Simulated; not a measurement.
Si₇Ge

Input

```
crystal:
  lattice:
    - [-5.499214, 5.499202, 0.003046]
    - [0.004323, 5.500497, -5.500537]
    - [-5.500489, -0.004303, -5.500518]
  atoms:
    - { symbol: Si, position: [0.6260587004, 0.626850051, 0.1276515543] }
    - { symbol: Si, position: [0.1243025134, 0.125077839, 0.6259114312] }
    - { symbol: Si, position: [0.9980085719, 0.4982775984, 0.9990994293] }
    - { symbol: Si, position: [0.499672673, 7.0033e-05, 0.5007975237] }
    - { symbol: Si, position: [0.9981648465, 0.498675508, 0.5050713348] }
    - { symbol: Si, position: [0.499805975, 0.0003952446, 0.0005508815] }
    - { symbol: Si, position: [0.999609765, 0.0001643648, 0.5008946831] }
    - { symbol: Ge, position: [0.5047560897, 0.4986063481, 0.9992984599] }
    - { symbol: Si, position: [0.6261356199, 0.6264763439, 0.6212985223] }
    - { symbol: Si, position: [0.1244572916, 0.1247393898, 0.1258822908] }
    - { symbol: Si, position: [0.6248094594, 0.1248203216, 0.6255369311] }
    - { symbol: Ge, position: [0.1199550785, 0.6262679645, 0.1270713821] }
    - { symbol: Si, position: [0.1243738615, 0.6251409563, 0.6255570687] }
    - { symbol: Si, position: [0.6261055055, 0.1206023169, 0.1272068341] }
    - { symbol: Si, position: [0.4997184821, 0.4998362884, 0.5011889863] }
    - { symbol: Si, position: [0.99813977, 0.004270299, 0.9995022203] }
basis:
  ecutwfc: 420
kpoints:
  mp_grid: { grid: [5, 5, 5] }
hamiltonian:
  xc: pbe
scf:
  occupations: { method: gaussian, width: 0.02 }
  n_extra_bands: 8
output:
  forces: true
  stress: true
  eigenvalues: true
  populations: true
  dos:
    method: { smearing: { sigma: 0.1, scheme: gaussian } }
    projected: true
    de: 0.02
  write_density: true
  write_potential: true
  elf: true
  volumetric_format: npy
```

Command:

```sh
dft run input.yaml --threads 4 --pin off --max-ram 9216MiB --backend cpu --events-out ev --progress --plain --runs-dir out
```

Below, planes, directions and counts refer to the standardised cell (a = 7.78 Å, b = 7.78 Å, c = 19.06 Å, α = 90.04°, β = 89.96°, γ = 119.95°).

Space group C2/m; a generated structure, not necessarily the stable one.

The calculation used DFT PBE, scalar-relativistic, plane waves, PAW.

The density is the valence pseudo-density of a PAW calculation; it isn't the true density close to the nuclei.

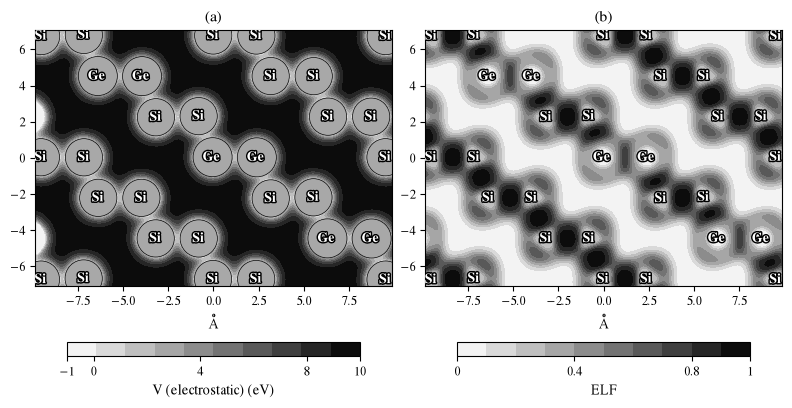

Figure 1. (a) electrostatic potential energy of an electron; (b) ELF on the (110) plane of the standardised cell. Grey discs cover the atomic cores in the potential map.

> Describe what can be read from this map.

- Atoms in the plane: Si and Ge.
- Si–Si (2.36 Å): the ELF peaks at about 0.95 between the atoms, as expected for localised, covalent bonding.
- Si–Ge (2.40 Å): the ELF peaks at about 0.90 between the atoms, as expected for a covalent bond.
- Ge–Ge (2.44 Å): the ELF peaks at about 0.75 between the atoms (localised, covalent bonding).
- Outside the cores the potential energy rises away from the atoms and is highest about 2.3 Å from the nearest atoms; its zero is arbitrary.

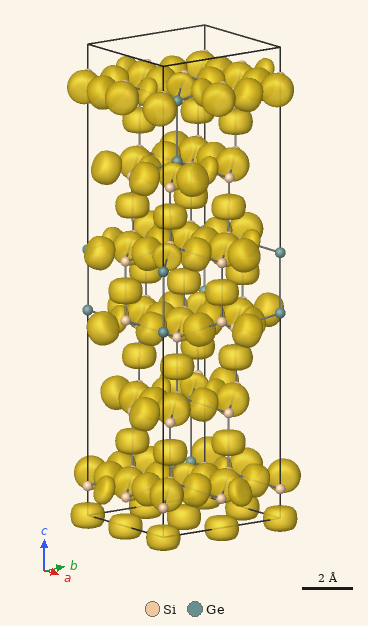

Figure 2. Isosurface of the electron localisation function at 0.8 (yellow), seen slightly off an axis. Only the valence region is drawn (cores and ρ < 0.01 e/Å³ removed). Sticks mark near contacts.

> Identify the bonds, lone pairs and shells in this picture.

The ELF exceeds this value in 18 regions between bonded Ge–Si atoms (shared pairs) and 75 regions between bonded Si–Si atoms (shared pairs), counted in one cell of 48 atoms. Regions shared between cells count once.

> Does the calculation give a band gap?

It is gapped, with a Kohn–Sham gap of 0.54 eV on the k-point mesh (the band edges may lie off the mesh, which would make the gap smaller).

Run time: the PBE single point behind this (16 atoms in its input) took 62 s on 4 threads of Arm Neoverse V1, with a peak memory of 1.1 GiB. The host was shared, so the time is rough. The program was a development build.
